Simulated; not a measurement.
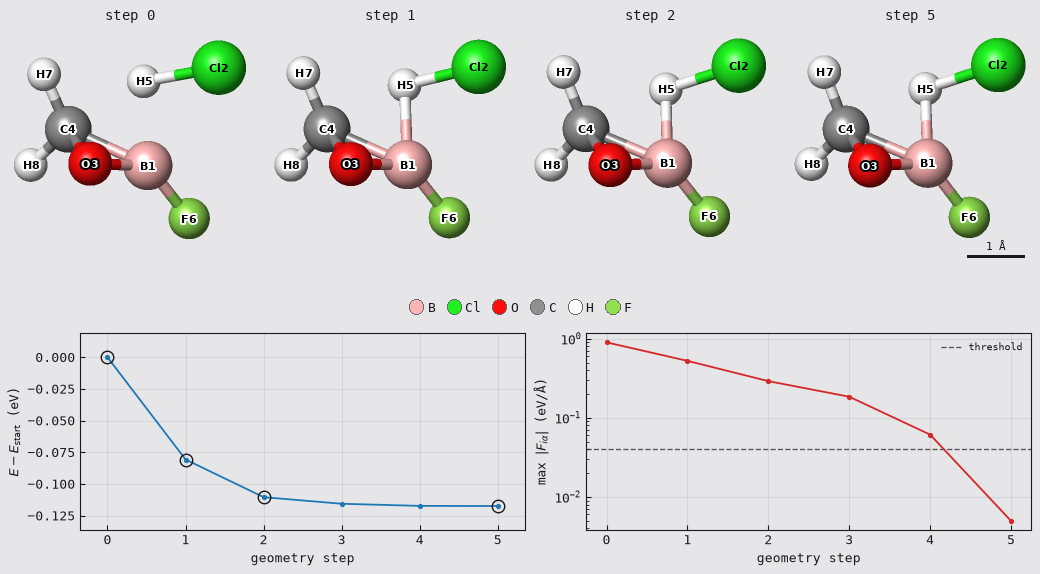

Frames of a constrained relaxation of CH3BClFO, marked on the history of the run. Style: ball-and-stick. Shown face on.

The reaction that was planned forms Cl2–H5, B1–C4 and breaks B1–Cl2, C4–H5 (atoms numbered from 1 in input order).

Level of theory: RKS PBE0-D4/def2-SVP. (held fixed: the distance between atoms 2 (Cl) and 5 (H), the distance between atoms 1 (B) and 4 (C), the distance between atoms 1 (B) and 2 (Cl), the distance between atoms 4 (C) and 5 (H), counting from 1; force threshold 0.04 eV/Å; at most 150 steps)

**What happens along the run?**

The largest move after the best rigid fit is that of H5, 0.14 Å. By element the largest moves are H 0.14 Å, C 0.07 Å, B 0.05 Å, Cl 0.05 Å, O 0.03 Å, F 0.02 Å. Some distances before and after: B1–H5 1.673 → 1.497 Å, O3–C4 1.464 → 1.441 Å, B1–O3 1.331 → 1.351 Å, C4–H7 1.087 → 1.098 Å. Bond angles that change, for instance: O3–B1–F6 135.7° → 131.0°, O3–C4–H7 109.1° → 113.6°, O3–C4–H8 111.9° → 114.8°. The energy falls by 0.117 eV in 5 geometry steps. The largest force component left free by the constraints goes from 0.9 to 0.005 eV/Å. From step 0 to 1: H5 moves most (0.07 Å), energy −0.081 eV. From step 1 to 2: H5 moves most (0.08 Å), energy −0.030 eV. From step 2 to 5: F6 moves most (0.02 Å), energy −0.007 eV.

| step | E − E(0), eV | largest force component, eV/Å |
| --- | --- | --- |
| 0 | 0.0000 | 0.8990 |
| 1 | -0.0807 | 0.5245 |
| 2 | -0.1104 | 0.2909 |
| 3 | -0.1156 | 0.1847 |
| 4 | -0.1173 | 0.0613 |
| 5 | -0.1174 | 0.0050 |

Run time: the PBE0-D4/def2-SVP run behind this (8 atoms in its input) needed 21 s (wall time) on 4 threads of Intel Xeon at 2.5 GHz. Command: `dft run in.yaml --threads 4 --pin off --events-out ev --progress --plain --max-ram 9574MiB`. The host was shared, and the program was a development build.
